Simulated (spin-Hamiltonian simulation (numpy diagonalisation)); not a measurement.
# Energy levels of Cd⁺ in a magnetic field

Levels of a spin Hamiltonian for Cd⁺ (an ion with a single 5s electron) with the field along x. Spin S = 1/2; g = 1.9926, 1.9905 and 1.9911 along x, y and z; A(¹¹³Cd) = −13190 MHz.

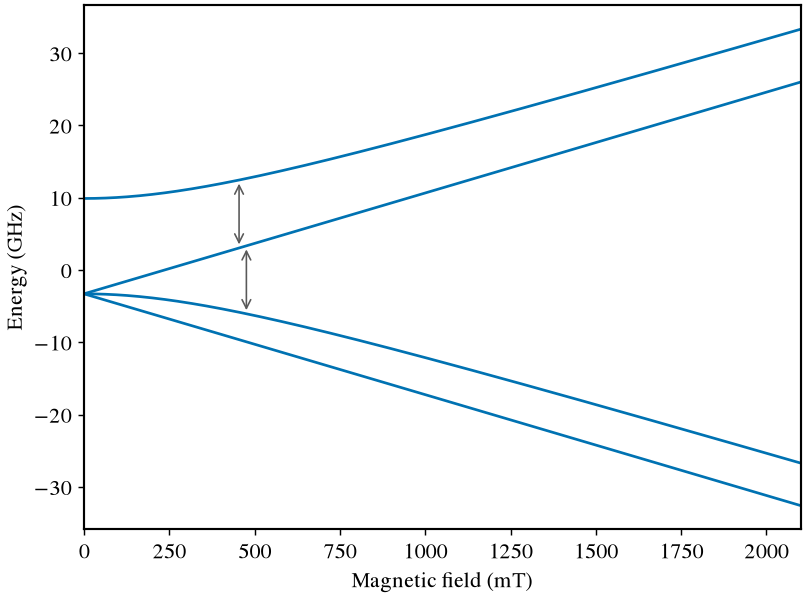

The diagram has 4 levels: 2S + 1 = 2 for the electron spin times 2I + 1 = 2 for the ¹¹³Cd nucleus. At zero field they fall into two groups, 13200 MHz apart. The splitting comes from the hyperfine coupling alone. Arrows mark the allowed transitions at 9.4 GHz: 454.6 mT and 476.0 mT. Towards strong fields the slopes approach ±g μ_B/2h = ±13.9 GHz/T. Within each bundle neighbouring levels end up about |A|/2 = 6600 MHz apart, with A the hyperfine coupling along x.

Unless a measurement is named, the values are calculated.
